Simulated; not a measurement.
## Molecular dynamics of BHF₂ (part 1 of 3)

- system: BHF₂
- method: RKS r2SCAN-D4/def2-mTZVP

It belongs to a series of runs on one base structure; here: dynamics from the highest image of the converged band. Figures and captions count atoms from 1; the log counts them from 0 in places.

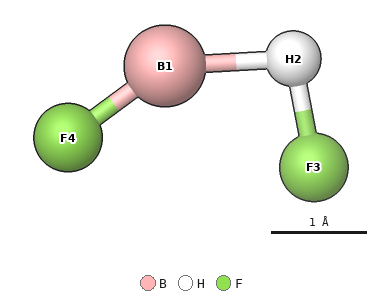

**Figure 1.** The structure as given in the input (ball-and-stick view, seen on its broad side; atoms are numbered from 1 in the order of the input).

**Input**
```yaml
crystal:
  periodic: [false, false, false]
  atoms:
    - { symbol: B, position_ang: [-0.340354, -4.0e-05, 0.348016] }
    - { symbol: H, position_ang: [0.843298, -3.7e-05, 1.006883] }
    - { symbol: F, position_ang: [1.546923, 5.8e-05, 0.070609] }
    - { symbol: F, position_ang: [-0.926167, 1.9e-05, -0.77671] }
basis:
  gaussian: { orbitals: def2-mTZVP }
hamiltonian:
  xc: r2scan
  dispersion: d4
md:
  timestep: 0.5
  n_steps: 200
  ensemble: nve
  temperature: 300.0
  initial_velocities: maxwell_boltzmann
  seed: 7337
```

Run on 1 thread of Arm Neoverse V2, 24 GiB of memory available, shared host.

Launch command:
```bash
dft run input.yaml --threads 1 --pin off --max-ram 2048MiB --backend cpu --events-out ev --progress --plain --runs-dir out
```

**What the program printed**
```
Engine: dft, aarch64-unknown-linux-gnu
Functional definition: r2SCAN
  parameter k0 = 0.174
  parameter k1 = 0.065
  parameter a1 = 4.9479
  exchange = r2scan_x(k0 = k0, k1 = k1, a1 = a1)
  correlation = r2scan_c
504 factors; their error is unknown
mean field evaluation 1: about -6121.9303 eV, gradient 4.2e1 eV
mean field evaluation 2: about -6094.1724 eV, gradient 1.3e2 eV
mean field evaluation 4: about -6124.3898 eV, gradient 1.1e1 eV
mean field evaluation 8: about -6124.5629 eV, gradient 1.2e-1 eV
mean field evaluation 16: about -6124.5629 eV, gradient 1.7e-5 eV
mean field -6124.56294699 eV, -225.0735369240 hartree, gradient 1.7e-5 eV, S^2 0.000000; 0 other end points of the search recorded, 0 dependent functions left out
the calculation of the forces begins
reference -6124.56295627 eV, -225.0735372652 hartree; 12, 12 occupied and 48, 48 virtual orbitals, 504 factors
md step     0: t =     0.00 fs  T =   300.0 K  F+E_penalty+E_count = -6124.56997886 eV  E_kin = 0.077556 eV  conserved = -6124.49242286 eV  (27 SCF iters)
these checks for a lower state are left out or cut short: starts, cluster_reference, orbital_swaps, neighbouring_geometries, increment
504 factors; their error is unknown
mean field -6124.56179347 eV, -225.0734945329 hartree, gradient 2.3e-5 eV, S^2 0.000000; 0 other end points of the search recorded, 0 dependent functions left out
the calculation of the forces begins
reference -6124.56180276 eV, -225.0734948744 hartree; 12, 12 occupied and 48, 48 virtual orbitals, 504 factors
md step     1: t =     0.50 fs  T =   295.5 K  F+E_penalty+E_count = -6124.56882104 eV  E_kin = 0.076402 eV  conserved = -6124.49241860 eV  (30 SCF iters)
[... from here on the SCF iterations and repeated set-up lines of each step are left out, up to the last step ...]
md step     2: t =     1.00 fs  T =   282.7 K  F+E_penalty+E_count = -6124.56547297 eV  E_kin = 0.073076 eV  conserved = -6124.49239704 eV  (30 SCF iters)
md step     3: t =     1.50 fs  T =   262.8 K  F+E_penalty+E_count = -6124.56029646 eV  E_kin = 0.067937 eV  conserved = -6124.49235975 eV  (30 SCF iters)
md step     4: t =     2.00 fs  T =   238.2 K  F+E_penalty+E_count = -6124.55390067 eV  E_kin = 0.061590 eV  conserved = -6124.49231068 eV  (31 SCF iters)
md step     5: t =     2.50 fs  T =   212.1 K  F+E_penalty+E_count = -6124.54707933 eV  E_kin = 0.054824 eV  conserved = -6124.49225538 eV  (31 SCF iters)
md step     6: t =     3.00 fs  T =   187.7 K  F+E_penalty+E_count = -6124.54071949 eV  E_kin = 0.048519 eV  conserved = -6124.49220078 eV  (31 SCF iters)
md step     7: t =     3.50 fs  T =   168.4 K  F+E_penalty+E_count = -6124.53569231 eV  E_kin = 0.043539 eV  conserved = -6124.49215374 eV  (31 SCF iters)
md step     8: t =     4.00 fs  T =   157.1 K  F+E_penalty+E_count = -6124.53274548 eV  E_kin = 0.040626 eV  conserved = -6124.49211976 eV  (31 SCF iters)
md step     9: t =     4.50 fs  T =   155.9 K  F+E_penalty+E_count = -6124.53241705 eV  E_kin = 0.040315 eV  conserved = -6124.49210183 eV  (31 SCF iters)
md step    10: t =     5.00 fs  T =   165.9 K  F+E_penalty+E_count = -6124.53498947 eV  E_kin = 0.042890 eV  conserved = -6124.49209963 eV  (31 SCF iters)
md step    11: t =     5.50 fs  T =   187.2 K  F+E_penalty+E_count = -6124.54049593 eV  E_kin = 0.048387 eV  conserved = -6124.49210934 eV  (31 SCF iters)
md step    12: t =     6.00 fs  T =   219.2 K  F+E_penalty+E_count = -6124.54878148 eV  E_kin = 0.056657 eV  conserved = -6124.49212423 eV  (31 SCF iters)
md step    13: t =     6.50 fs  T =   261.0 K  F+E_penalty+E_count = -6124.55960922 eV  E_kin = 0.067473 eV  conserved = -6124.49213596 eV  (31 SCF iters)
md step    14: t =     7.00 fs  T =   312.0 K  F+E_penalty+E_count = -6124.57279286 eV  E_kin = 0.080657 eV  conserved = -6124.49213597 eV  (31 SCF iters)
md step    15: t =     7.50 fs  T =   372.2 K  F+E_penalty+E_count = -6124.58833281 eV  E_kin = 0.096216 eV  conserved = -6124.49211689 eV  (31 SCF iters)
md step    16: t =     8.00 fs  T =   442.8 K  F+E_penalty+E_count = -6124.60653513 eV  E_kin = 0.114462 eV  conserved = -6124.49207346 eV  (31 SCF iters)
md step    17: t =     8.50 fs  T =   526.4 K  F+E_penalty+E_count = -6124.62809894 eV  E_kin = 0.136096 eV  conserved = -6124.49200292 eV  (26 SCF iters)
md step    18: t =     9.00 fs  T =   627.7 K  F+E_penalty+E_count = -6124.65416535 eV  E_kin = 0.162260 eV  conserved = -6124.49190509 eV  (31 SCF iters)
md step    19: t =     9.50 fs  T =   752.5 K  F+E_penalty+E_count = -6124.68632801 eV  E_kin = 0.194546 eV  conserved = -6124.49178211 eV  (31 SCF iters)
md step    20: t =    10.00 fs  T =   908.9 K  F+E_penalty+E_count = -6124.72661010 eV  E_kin = 0.234972 eV  conserved = -6124.49163786 eV  (30 SCF iters)
md step    21: t =    10.50 fs  T =  1106.0 K  F+E_penalty+E_count = -6124.77741195 eV  E_kin = 0.285933 eV  conserved = -6124.49147907 eV  (30 SCF iters)
md step    22: t =    11.00 fs  T =  1354.3 K  F+E_penalty+E_count = -6124.84142096 eV  E_kin = 0.350106 eV  conserved = -6124.49131530 eV  (30 SCF iters)
md step    23: t =    11.50 fs  T =  1664.5 K  F+E_penalty+E_count = -6124.92147928 eV  E_kin = 0.430319 eV  conserved = -6124.49116022 eV  (30 SCF iters)
md step    24: t =    12.00 fs  T =  2047.7 K  F+E_penalty+E_count = -6125.02039466 eV  E_kin = 0.529364 eV  conserved = -6124.49103038 eV  (30 SCF iters)
md step    25: t =    12.50 fs  T =  2513.4 K  F+E_penalty+E_count = -6125.14070662 eV  E_kin = 0.649762 eV  conserved = -6124.49094490 eV  (30 SCF iters)
md step    26: t =    13.00 fs  T =  3069.4 K  F+E_penalty+E_count = -6125.28441837 eV  E_kin = 0.793496 eV  conserved = -6124.49092239 eV  (30 SCF iters)
md step    27: t =    13.50 fs  T =  3720.2 K  F+E_penalty+E_count = -6125.45272234 eV  E_kin = 0.961746 eV  conserved = -6124.49097605 eV  (30 SCF iters)
md step    28: t =    14.00 fs  T =  4466.2 K  F+E_penalty+E_count = -6125.64575096 eV  E_kin = 1.154615 eV  conserved = -6124.49113610 eV  (30 SCF iters, 3 dispersion substeps)
md step    29: t =    14.50 fs  T =  5302.4 K  F+E_penalty+E_count = -6125.86220381 eV  E_kin = 1.370764 eV  conserved = -6124.49143963 eV  (30 SCF iters, 3 dispersion substeps)
md step    30: t =    15.00 fs  T =  6215.6 K  F+E_penalty+E_count = -6126.09880712 eV  E_kin = 1.606864 eV  conserved = -6124.49194265 eV  (30 SCF iters, 3 dispersion substeps)
md step    31: t =    15.50 fs  T =  7182.8 K  F+E_penalty+E_count = -6126.34958918 eV  E_kin = 1.856890 eV  conserved = -6124.49269956 eV  (30 SCF iters, 3 dispersion substeps)
md step    32: t =    16.00 fs  T =  8168.1 K  F+E_penalty+E_count = -6126.60530651 eV  E_kin = 2.111608 eV  conserved = -6124.49369864 eV  (30 SCF iters, 3 dispersion substeps)
md step    33: t =    16.50 fs  T =  9124.6 K  F+E_penalty+E_count = -6126.85372339 eV  E_kin = 2.358900 eV  conserved = -6124.49482354 eV  (30 SCF iters, 3 dispersion substeps)
md step    34: t =    17.00 fs  T = 10000.5 K  F+E_penalty+E_count = -6127.08121380 eV  E_kin = 2.585338 eV  conserved = -6124.49587563 eV  (30 SCF iters, 3 dispersion substeps)
md step    35: t =    17.50 fs  T = 10748.5 K  F+E_penalty+E_count = -6127.27535904 eV  E_kin = 2.778695 eV  conserved = -6124.49666448 eV  (25 SCF iters, 3 dispersion substeps)
md step    36: t =    18.00 fs  T = 11335.1 K  F+E_penalty+E_count = -6127.42742458 eV  E_kin = 2.930356 eV  conserved = -6124.49706899 eV  (28 SCF iters, 3 dispersion substeps)
md step    37: t =    18.50 fs  T = 11746.3 K  F+E_penalty+E_count = -6127.53375429 eV  E_kin = 3.036663 eV  conserved = -6124.49709152 eV  (28 SCF iters, 3 dispersion substeps)
md step    38: t =    19.00 fs  T = 11986.8 K  F+E_penalty+E_count = -6127.59564731 eV  E_kin = 3.098821 eV  conserved = -6124.49682610 eV  (28 SCF iters, 3 dispersion substeps)
md step    39: t =    19.50 fs  T = 12075.1 K  F+E_penalty+E_count = -6127.61806188 eV  E_kin = 3.121663 eV  conserved = -6124.49639899 eV  (27 SCF iters, 3 dispersion substeps)
md step    40: t =    20.00 fs  T = 12037.4 K  F+E_penalty+E_count = -6127.60785812 eV  E_kin = 3.111918 eV  conserved = -6124.49594029 eV  (28 SCF iters, 3 dispersion substeps)
md step    41: t =    20.50 fs  T = 11899.9 K  F+E_penalty+E_count = -6127.57191683 eV  E_kin = 3.076349 eV  conserved = -6124.49556747 eV  (29 SCF iters, 3 dispersion substeps)
md step    42: t =    21.00 fs  T = 11683.7 K  F+E_penalty+E_count = -6127.51576749 eV  E_kin = 3.020457 eV  conserved = -6124.49531030 eV  (28 SCF iters, 3 dispersion substeps)
md step    43: t =    21.50 fs  T = 11403.3 K  F+E_penalty+E_count = -6127.44323285 eV  E_kin = 2.947989 eV  conserved = -6124.49524374 eV  (28 SCF iters, 3 dispersion substeps)
md step    44: t =    22.00 fs  T = 11065.1 K  F+E_penalty+E_count = -6127.35587532 eV  E_kin = 2.860560 eV  conserved = -6124.49531483 eV  (28 SCF iters, 3 dispersion substeps)
md step    45: t =    22.50 fs  T = 10667.1 K  F+E_penalty+E_count = -6127.25321874 eV  E_kin = 2.757663 eV  conserved = -6124.49555599 eV  (29 SCF iters, 3 dispersion substeps)
md step    46: t =    23.00 fs  T = 10201.4 K  F+E_penalty+E_count = -6127.13309258 eV  E_kin = 2.637261 eV  conserved = -6124.49583158 eV  (29 SCF iters, 3 dispersion substeps)
md step    47: t =    23.50 fs  T =  9658.0 K  F+E_penalty+E_count = -6126.99291742 eV  E_kin = 2.496796 eV  conserved = -6124.49612105 eV  (30 SCF iters, 3 dispersion substeps)
md step    48: t =    24.00 fs  T =  9031.0 K  F+E_penalty+E_count = -6126.83090888 eV  E_kin = 2.334689 eV  conserved = -6124.49622024 eV  (30 SCF iters, 3 dispersion substeps)
md step    49: t =    24.50 fs  T =  8325.0 K  F+E_penalty+E_count = -6126.64823893 eV  E_kin = 2.152179 eV  conserved = -6124.49606019 eV  (30 SCF iters, 3 dispersion substeps)
md step    50: t =    25.00 fs  T =  7563.6 K  F+E_penalty+E_count = -6126.45078218 eV  E_kin = 1.955333 eV  conserved = -6124.49544871 eV  (30 SCF iters, 3 dispersion substeps)
md step    51: t =    25.50 fs  T =  6795.0 K  F+E_penalty+E_count = -6126.25105096 eV  E_kin = 1.756637 eV  conserved = -6124.49441367 eV  (30 SCF iters, 3 dispersion substeps)
md step    52: t =    26.00 fs  T =  6093.0 K  F+E_penalty+E_count = -6126.06817542 eV  E_kin = 1.575168 eV  conserved = -6124.49300710 eV  (30 SCF iters, 3 dispersion substeps)
md step    53: t =    26.50 fs  T =  5549.3 K  F+E_penalty+E_count = -6125.92620025 eV  E_kin = 1.434610 eV  conserved = -6124.49159026 eV  (25 SCF iters, 3 dispersion substeps)
md step    54: t =    27.00 fs  T =  5253.6 K  F+E_penalty+E_count = -6125.84882817 eV  E_kin = 1.358169 eV  conserved = -6124.49065894 eV  (29 SCF iters, 3 dispersion substeps)
md step    55: t =    27.50 fs  T =  5267.0 K  F+E_penalty+E_count = -6125.85238889 eV  E_kin = 1.361626 eV  conserved = -6124.49076333 eV  (28 SCF iters, 3 dispersion substeps)
md step    56: t =    28.00 fs  T =  5591.1 K  F+E_penalty+E_count = -6125.93780976 eV  E_kin = 1.445417 eV  conserved = -6124.49239321 eV  (31 SCF iters, 3 dispersion substeps)
md step    57: t =    28.50 fs  T =  6143.0 K  F+E_penalty+E_count = -6126.08377990 eV  E_kin = 1.588093 eV  conserved = -6124.49568735 eV  (30 SCF iters, 3 dispersion substeps)
md step    58: t =    29.00 fs  T =  6756.1 K  F+E_penalty+E_count = -6126.24672388 eV  E_kin = 1.746584 eV  conserved = -6124.50013952 eV  (29 SCF iters, 3 dispersion substeps)
md step    59: t =    29.50 fs  T =  7222.4 K  F+E_penalty+E_count = -6126.37094422 eV  E_kin = 1.867132 eV  conserved = -6124.50381271 eV  (30 SCF iters, 3 dispersion substeps)
md step    60: t =    30.00 fs  T =  7419.8 K  F+E_penalty+E_count = -6126.42068611 eV  E_kin = 1.918161 eV  conserved = -6124.50252470 eV  (29 SCF iters, 3 dispersion substeps)
md step    61: t =    30.50 fs  T =  7531.3 K  F+E_penalty+E_count = -6126.43951607 eV  E_kin = 1.946988 eV  conserved = -6124.49252806 eV  (30 SCF iters, 3 dispersion substeps)
md step    62: t =    31.00 fs  T =  8148.4 K  F+E_penalty+E_count = -6126.58718816 eV  E_kin = 2.106521 eV  conserved = -6124.48066677 eV  (28 SCF iters, 3 dispersion substeps)
md step    63: t =    31.50 fs  T =  9832.0 K  F+E_penalty+E_count = -6127.02634299 eV  E_kin = 2.541768 eV  conserved = -6124.48457491 eV  (28 SCF iters, 3 dispersion substeps)
md step    64: t =    32.00 fs  T = 12345.1 K  F+E_penalty+E_count = -6127.69582346 eV  E_kin = 3.191442 eV  conserved = -6124.50438097 eV  (28 SCF iters, 3 dispersion substeps)
md step    65: t =    32.50 fs  T = 14691.4 K  F+E_penalty+E_count = -6128.31743152 eV  E_kin = 3.798026 eV  conserved = -6124.51940509 eV  (29 SCF iters, 3 dispersion substeps)
md step    66: t =    33.00 fs  T = 16016.4 K  F+E_penalty+E_count = -6128.66100263 eV  E_kin = 4.140551 eV  conserved = -6124.52045207 eV  (29 SCF iters, 3 dispersion substeps)
md step    67: t =    33.50 fs  T = 16125.7 K  F+E_penalty+E_count = -6128.68224292 eV  E_kin = 4.168808 eV  conserved = -6124.51343462 eV  (30 SCF iters, 3 dispersion substeps)
md step    68: t =    34.00 fs  T = 15293.5 K  F+E_penalty+E_count = -6128.45885767 eV  E_kin = 3.953674 eV  conserved = -6124.50518355 eV  (28 SCF iters, 3 dispersion substeps)
md step    69: t =    34.50 fs  T = 13918.7 K  F+E_penalty+E_count = -6128.09685642 eV  E_kin = 3.598261 eV  conserved = -6124.49859552 eV  (29 SCF iters, 3 dispersion substeps)
md step    70: t =    35.00 fs  T = 12342.2 K  F+E_penalty+E_count = -6127.68492057 eV  E_kin = 3.190710 eV  conserved = -6124.49421093 eV  (29 SCF iters, 3 dispersion substeps)
md step    71: t =    35.50 fs  T = 10797.7 K  F+E_penalty+E_count = -6127.28306390 eV  E_kin = 2.791423 eV  conserved = -6124.49164048 eV  (25 SCF iters, 3 dispersion substeps)
md step    72: t =    36.00 fs  T =  9425.1 K  F+E_penalty+E_count = -6126.92705250 eV  E_kin = 2.436575 eV  conserved = -6124.49047738 eV  (29 SCF iters, 3 dispersion substeps)
md step    73: t =    36.50 fs  T =  8286.0 K  F+E_penalty+E_count = -6126.63239424 eV  E_kin = 2.142102 eV  conserved = -6124.49029244 eV  (28 SCF iters, 3 dispersion substeps)
md step    74: t =    37.00 fs  T =  7387.3 K  F+E_penalty+E_count = -6126.40048238 eV  E_kin = 1.909774 eV  conserved = -6124.49070805 eV  (28 SCF iters, 3 dispersion substeps)
md step    75: t =    37.50 fs  T =  6701.8 K  F+E_penalty+E_count = -6126.22392712 eV  E_kin = 1.732542 eV  conserved = -6124.49138507 eV  (28 SCF iters, 3 dispersion substeps)
md step    76: t =    38.00 fs  T =  6186.5 K  F+E_penalty+E_count = -6126.09139265 eV  E_kin = 1.599327 eV  conserved = -6124.49206585 eV  (28 SCF iters, 3 dispersion substeps)
md step    77: t =    38.50 fs  T =  5797.6 K  F+E_penalty+E_count = -6125.99139121 eV  E_kin = 1.498798 eV  conserved = -6124.49259345 eV  (28 SCF iters, 3 dispersion substeps)
md step    78: t =    39.00 fs  T =  5500.0 K  F+E_penalty+E_count = -6125.91472859 eV  E_kin = 1.421857 eV  conserved = -6124.49287128 eV  (28 SCF iters, 3 dispersion substeps)
md step    79: t =    39.50 fs  T =  5272.0 K  F+E_penalty+E_count = -6125.85582155 eV  E_kin = 1.362906 eV  conserved = -6124.49291544 eV  (28 SCF iters, 3 dispersion substeps)
md step    80: t =    40.00 fs  T =  5105.8 K  F+E_penalty+E_count = -6125.81272085 eV  E_kin = 1.319953 eV  conserved = -6124.49276787 eV  (29 SCF iters, 3 dispersion substeps)
md step    81: t =    40.50 fs  T =  5005.7 K  F+E_penalty+E_count = -6125.78655552 eV  E_kin = 1.294084 eV  conserved = -6124.49247190 eV  (29 SCF iters, 3 dispersion substeps)
md step    82: t =    41.00 fs  T =  4985.0 K  F+E_penalty+E_count = -6125.78081788 eV  E_kin = 1.288723 eV  conserved = -6124.49209440 eV  (29 SCF iters, 3 dispersion substeps)
md step    83: t =    41.50 fs  T =  5062.4 K  F+E_penalty+E_count = -6125.80042483 eV  E_kin = 1.308731 eV  conserved = -6124.49169432 eV  (29 SCF iters, 3 dispersion substeps)
md step    84: t =    42.00 fs  T =  5259.0 K  F+E_penalty+E_count = -6125.85087251 eV  E_kin = 1.359561 eV  conserved = -6124.49131112 eV  (30 SCF iters, 3 dispersion substeps)
md step    85: t =    42.50 fs  T =  5595.3 K  F+E_penalty+E_count = -6125.93752614 eV  E_kin = 1.446497 eV  conserved = -6124.49102898 eV  (28 SCF iters, 3 dispersion substeps)
md step    86: t =    43.00 fs  T =  6087.1 K  F+E_penalty+E_count = -6126.06456008 eV  E_kin = 1.573631 eV  conserved = -6124.49092880 eV  (28 SCF iters, 3 dispersion substeps)
md step    87: t =    43.50 fs  T =  6740.4 K  F+E_penalty+E_count = -6126.23367869 eV  E_kin = 1.742522 eV  conserved = -6124.49115645 eV  (29 SCF iters, 3 dispersion substeps)
md step    88: t =    44.00 fs  T =  7542.9 K  F+E_penalty+E_count = -6126.44199489 eV  E_kin = 1.949987 eV  conserved = -6124.49200775 eV  (28 SCF iters, 3 dispersion substeps)
md step    89: t =    44.50 fs  T =  8447.7 K  F+E_penalty+E_count = -6126.67786627 eV  E_kin = 2.183898 eV  conserved = -6124.49396845 eV  (26 SCF iters, 3 dispersion substeps)
md step    90: t =    45.00 fs  T =  9349.2 K  F+E_penalty+E_count = -6126.91473019 eV  E_kin = 2.416965 eV  conserved = -6124.49776548 eV  (30 SCF iters, 3 dispersion substeps)
md step    91: t =    45.50 fs  T = 10047.6 K  F+E_penalty+E_count = -6127.10191392 eV  E_kin = 2.597518 eV  conserved = -6124.50439605 eV  (30 SCF iters, 3 dispersion substeps)
```

Run time: the r2SCAN-D4/def2-mTZVP dynamics run behind this (4 atoms in its input) took 5.1 min (wall time) on one thread of Arm Neoverse V2. The machine was shared with other jobs. The program was a development build.
